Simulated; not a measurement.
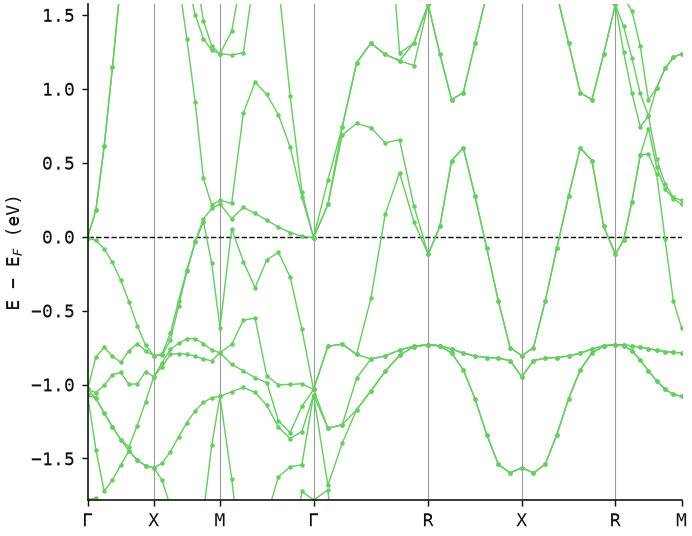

Band structure. Energies are counted from the Fermi level. The path runs straight from each named point to the next.

Q: Which Bravais lattice do the labels of the path belong to?

A: A simple cubic lattice: the path Γ–X–M–Γ–R–X–R–M runs through the special points of its Brillouin zone.

Calculation on H$_{3}$Os, space group Pm-3n (No. 223), 8 atoms in the cell.

Computed with an electronic-structure code: DFT with r2SCAN, PAW plane waves, no spin polarisation, 8×8×8 k mesh, 500 eV cutoff.

Q: Does this material conduct, going by its bands?

A: A metal: bands cross the Fermi level along this path.

The structure was built from a prototype or by substitution, so it need not be a known phase. The cell is at −43 GPa in this functional. Spin-orbit coupling is left out, which matters for Os.

The run behind this (8 atoms in its input) needed 53 s of wall time on one thread (processor not recorded). The program was a development build.
